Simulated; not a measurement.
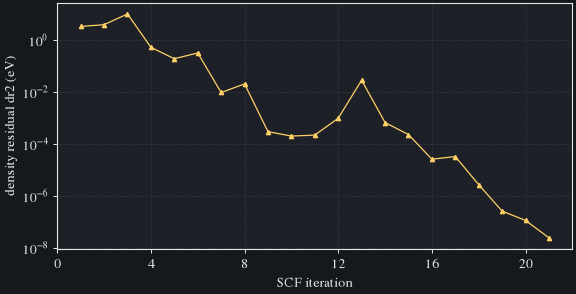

The plot shows the SCF iterations of a calculation: density residual dr2. dr2 is the charge part; the magnetisation has a residual of its own.

AlCo$_{4}$ (Cmmm, 10 atoms in the cell); DFT PBE, scalar-relativistic, plane waves, PAW; cutoff 420 eV, 6×6×4 k-mesh, Gaussian smearing of 0.2 eV, collinear spins.

Did the calculation converge?

The run converged; it took 21 iterations. The residual falls unevenly and jumps up by a factor of two or more 4 times on the way down, most sharply at step 13 (by a factor of about 30). The program keeps the magnetisation out of the quasi-Newton mixer until iteration 11 and then restarts the mixer with it. From the first spectrum the program read the system as a metal and chose the Kerker preconditioner.

What is the residual at the start and at the end?

It starts near 3 and ends near 3 × 10⁻⁸ eV.

Timing: the PBE single point behind this (10 atoms in its input) needed 34 s on 4 threads of Intel Xeon Platinum 8259CL (Skylake/Cascade Lake), with a peak memory of 1 GiB. The host was shared, and the program was a development build.
